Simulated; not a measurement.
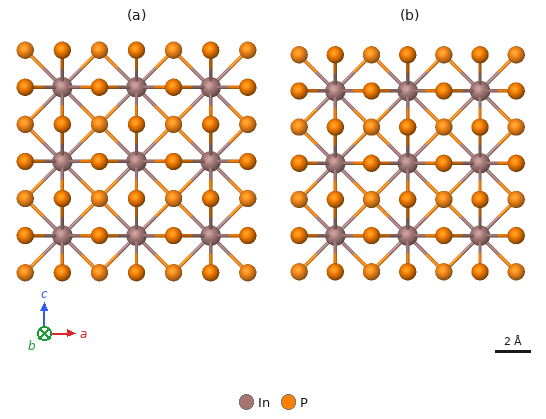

The structure of a crystal of InP3 (built on the Cu3Au (L1 type) (coarse preliminary run) before (left) and after (right) a relaxation, at one scale.

A ball-and-stick model of the cell of the calculation, repeated 2 × 1 × 2 with one cell outlined, seen along the b axis.

Case: Cu3Au (L1_2) type (Pm-3m, No. 221).

Computed with DFT r2SCAN, scalar-relativistic, plane waves, PAW. Settings: plane-wave cutoff 500 eV; k-point mesh 4 × 4 × 4; occupations gaussian; smearing width 0.1 eV; no spin polarisation; cell and atoms relaxed; force threshold 0.04 eV/Å; at most 70 steps.

Q: What changed between the two?

A: The energy falls by 25.5 meV per atom in 3 accepted moves (4 points after the start). All forces vanish by symmetry, so only the cell relaxes. The pressure goes from −5.36 to −0.02 GPa. At 1 point the geometry stayed and the basis and grid were re-selected for the new cell (energy shift of 0.2 meV per atom at most each time). The atoms keep their places relative to the cell (all moves are under 0.005 Å). The volume changes by −7.2 %, with a = b = c 4.279 → 4.173 Å (−2.5 %). Some distances before and after: In–P 3.026 → 2.951 Å. The space group stays Pm-3m (No. 221).

The r2SCAN cell relaxation behind this (4 atoms in its input) took 16 s on one thread of Arm Neoverse V2, with a peak memory of 0.46 GiB. Launch command: `dft run input.yaml --threads 1 --pin off --max-ram 3072MiB --backend cpu --events-out ev --progress --plain --runs-dir out`. The host was shared, and the program was a development build.
